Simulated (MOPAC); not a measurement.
# [TaF6]− (SMILES [F][Ta-]([F])([F])([F])([F])[F]) at PM6-DH2 (COSMO ε = 20, solvent radius 0.5 angstrom, surface segments 12)

What is the energy difference between two shapes of [TaF6]− at PM6-DH2 (COSMO ε = 20, solvent radius 0.5 angstrom, surface segments 12)? 

The calculation is run with MOPAC 23.2.5.

6 further runs of the same task are left out: 1 that didn't finish, 5 set aside as unsound or not needed.

### Step 1. The structure to begin with

[TaF6]− has 7 atoms, charge -1, and is taken as a singlet. SMILES: `[F][Ta-]([F])([F])([F])([F])[F]`. The shape comes from GFN2-xTB, which is rough for such elements, and wasn't checked as a minimum.

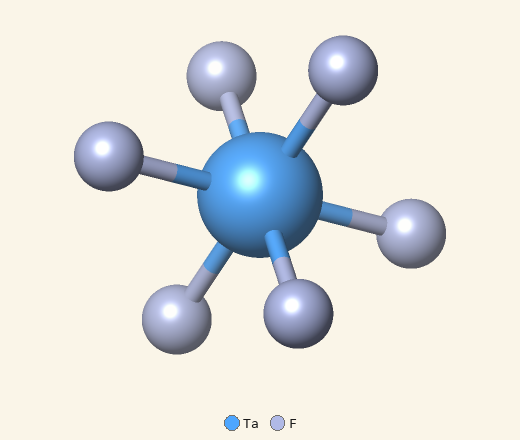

Viewed from a chosen angle; tantalum blue, fluorine light blue.

### Step 2. Energy and forces at PM6-DH2 (COSMO ε = 20, solvent radius 0.5 angstrom, surface segments 12)

File mol.xyz:

```xyz
7
PM6-DH2 gradient
Ta     0.000500    -0.000500    -0.000310
F     -0.014360    -0.006610     1.857920
F      0.013240     0.007490    -1.858420
F      1.858850     0.007020     0.019440
F     -1.857340    -0.006440    -0.019500
F     -0.003650     1.857840     0.010980
F      0.002770    -1.858800    -0.010100
```

File calc.mop:

```
1SCF HCORE SINGLET GRADIENTS EPS=20 CHARGE=-1 NSPA=12 RSOLV=0.5 PM6-DH2 AUX(PRECISION=9) THREADS=1
PM6-DH2 gradient

Ta  0.00050 1 -0.00050 1 -0.00031 1
F  -0.01436 1 -0.00661 1  1.85792 1
F   0.01324 1  0.00749 1 -1.85842 1
F   1.85885 1  0.00702 1  0.01944 1
F  -1.85734 1 -0.00644 1 -0.01950 1
F  -0.00365 1  1.85784 1  0.01098 1
F   0.00277 1 -1.85880 1 -0.01010 1
```

Command:

```
$ obabel mol.xyz -omop -xk "1SCF HCORE SINGLET GRADIENTS EPS=20 CHARGE=-1 NSPA=12 RSOLV=0.5 PM6-DH2 AUX(PRECISION=9) THREADS=1" -O calc.mop
$ mopac calc.mop
```

calc.out:

```text
MOPAC v23.2.5
PM6-DH2 CALCULATION RESULTS
[...]
           Empirical Formula: Ta F6  =     7 atoms
      MOLECULAR POINT GROUP   :   D2h
[...]
          *                 WARNING                   *
          *                                           *
[...]
          *              END OF WARNING               *
          *                                           *
[...]
     SCF FIELD WAS ACHIEVED
[...]
          FINAL HEAT OF FORMATION =       -613.01360 KCAL/MOL =   -2564.84891 KJ/MOL
          VAN DER WAALS AREA      =        125.80 SQUARE ANGSTROMS
          DIELECTRIC ENERGY       =         -2.20642 EV
          COSMO AREA              =        125.80 SQUARE ANGSTROMS
          COSMO VOLUME            =        112.57 CUBIC ANGSTROMS
          GRADIENT NORM           =          5.97229          =       2.25731 PER ATOM
          IONIZATION POTENTIAL    =         11.449091 EV
          HOMO LUMO ENERGIES (EV) =        -11.449 -0.825
          NO. OF FILLED LEVELS    =         24
          MOLECULAR WEIGHT        =        294.9383         POINT GROUP:  D2h
[...]
                             CARTESIAN COORDINATES
   1   Ta        0.000500000    -0.000500000    -0.000310000
   2    F       -0.014360000    -0.006610000     1.857920000
   3    F        0.013240000     0.007490000    -1.858420000
   4    F        1.858850000     0.007020000     0.019440000
   5    F       -1.857340000    -0.006440000    -0.019500000
   6    F       -0.003650000     1.857840000     0.010980000
   7    F        0.002770000    -1.858800000    -0.010100000
           Empirical Formula: Ta F6  =     7 atoms
      MOLECULAR POINT GROUP   :   D2h
[...]
              NET ATOMIC CHARGES AND DIPOLE CONTRIBUTIONS
  ATOM NO.   TYPE          CHARGE      No. of ELECS.   s-Pop       p-Pop       d-Pop
    1         Ta           1.851845        3.1482     0.49844     0.01049     2.63923
    2          F          -0.475117        7.4751     1.94858     5.52654
    3          F          -0.475157        7.4752     1.94857     5.52659
    4          F          -0.475564        7.4756     1.94860     5.52696
    5          F          -0.474849        7.4748     1.94854     5.52630
    6          F          -0.475697        7.4757     1.94859     5.52710
    7          F          -0.475462        7.4755     1.94858     5.52688
 DIPOLE           X         Y         Z       TOTAL
 POINT-CHG.     0.001    -0.009    -0.004     0.010
 HYBRID         0.000    -0.000    -0.000     0.001
 SUM            0.001    -0.009    -0.004     0.010
[...]
 * JOB ENDED NORMALLY *
[...]
```

Run time: 0.06 s. Hardware: 1 thread of Arm Neoverse N1, shared host.

### Step 3. The distorted shape at the same level

File mol.xyz:

```xyz
7
F6Ta gradient
Ta     0.023459     0.028109     0.047563
F      0.037503    -0.060950     1.796844
F     -0.036690    -0.022099    -1.946746
F      1.832879    -0.058455     0.122704
F     -1.860263     0.018220    -0.010648
F      0.001628     1.780342     0.004468
F     -0.032016    -1.842775    -0.061752
```

File run.mop:

```
PM6-DH2 HCORE CHARGE=-1 NSPA=12 RSOLV=0.5 1SCF GRADIENTS EPS=20 THREADS=1 AUX(PRECISION=6)
F6Ta gradient

Ta  0.02346 1  0.02811 1  0.04756 1
F   0.03750 1 -0.06095 1  1.79684 1
F  -0.03669 1 -0.02210 1 -1.94675 1
F   1.83288 1 -0.05846 1  0.12270 1
F  -1.86026 1  0.01822 1 -0.01065 1
F   0.00163 1  1.78034 1  0.00447 1
F  -0.03202 1 -1.84278 1 -0.06175 1
```

Command:

```
$ obabel mol.xyz -omop -xk "PM6-DH2 HCORE CHARGE=-1 NSPA=12 RSOLV=0.5 1SCF GRADIENTS EPS=20 THREADS=1 AUX(PRECISION=6)" -O run.mop
$ mopac run.mop
```

run.out:

```text
MOPAC v23.2.5
PM6-DH2 CALCULATION RESULTS
[...]
           Empirical Formula: Ta F6  =     7 atoms
      MOLECULAR POINT GROUP   :   Ci
[...]
          *                 WARNING                   *
          *                                           *
[...]
          *              END OF WARNING               *
          *                                           *
[...]
     SCF FIELD WAS ACHIEVED
[...]
          FINAL HEAT OF FORMATION =       -601.72269 KCAL/MOL =   -2517.60772 KJ/MOL
          VAN DER WAALS AREA      =        124.11 SQUARE ANGSTROMS
          DIELECTRIC ENERGY       =         -2.35806 EV
          COSMO AREA              =        124.11 SQUARE ANGSTROMS
          COSMO VOLUME            =        110.96 CUBIC ANGSTROMS
          GRADIENT NORM           =        179.59575          =       67.88082 PER ATOM
          IONIZATION POTENTIAL    =         11.222202 EV
          HOMO LUMO ENERGIES (EV) =        -11.222 -0.549
          NO. OF FILLED LEVELS    =         24
          MOLECULAR WEIGHT        =        294.9383         POINT GROUP:  Ci
[...]
                             CARTESIAN COORDINATES
   1   Ta        0.023460000     0.028110000     0.047560000
   2    F        0.037500000    -0.060950000     1.796840000
   3    F       -0.036690000    -0.022100000    -1.946750000
   4    F        1.832880000    -0.058460000     0.122700000
   5    F       -1.860260000     0.018220000    -0.010650000
   6    F        0.001630000     1.780340000     0.004470000
   7    F       -0.032020000    -1.842780000    -0.061750000
           Empirical Formula: Ta F6  =     7 atoms
      MOLECULAR POINT GROUP   :   Ci
[...]
              NET ATOMIC CHARGES AND DIPOLE CONTRIBUTIONS
  ATOM NO.   TYPE          CHARGE      No. of ELECS.   s-Pop       p-Pop       d-Pop
    1         Ta           1.822271        3.1777     0.52497     0.01237     2.64039
    2          F          -0.352200        7.3522     1.93703     5.41517
    3          F          -0.620318        7.6203     1.96141     5.65891
    4          F          -0.442632        7.4426     1.94361     5.49902
    5          F          -0.520102        7.5201     1.95081     5.56929
    6          F          -0.371821        7.3718     1.93726     5.43456
    7          F          -0.515199        7.5152     1.94953     5.56567
 DIPOLE           X         Y         Z       TOTAL
 POINT-CHG.     1.129     1.900     3.198     3.888
 HYBRID        -0.024    -0.039    -0.094     0.104
 SUM            1.106     1.861     3.104     3.784
[...]
 * JOB ENDED NORMALLY *
[...]
```

Wall time 0.06 s (1 thread of Arm Neoverse N1, shared host).

### Step 4. Results

At PM6-DH2 (COSMO ε = 20, solvent radius 0.5 angstrom, surface segments 12):

```
                                                  quantity            value
                                  first shape: HOMO energy        -11.45 eV
                                  first shape: LUMO energy         -0.82 eV
                                first shape: HOMO–LUMO gap         10.62 eV
                            first shape: heat of formation  -613.0 kcal/mol
                     first shape: largest force on an atom       0.111 eV/Å
                              distorted shape: HOMO energy        -11.22 eV
                              distorted shape: LUMO energy         -0.55 eV
                            distorted shape: HOMO–LUMO gap         10.67 eV
distorted shape: heat of formation at this unrelaxed shape  -601.7 kcal/mol
                 distorted shape: largest force on an atom       5.902 eV/Å
                    energy change with the atoms displaced         0.490 eV
```

**Reading.** With the atoms displaced the energy rises by 0.49 eV (47.2 kJ/mol). The first shape isn't relaxed at this level, so the change isn't measured from a minimum.
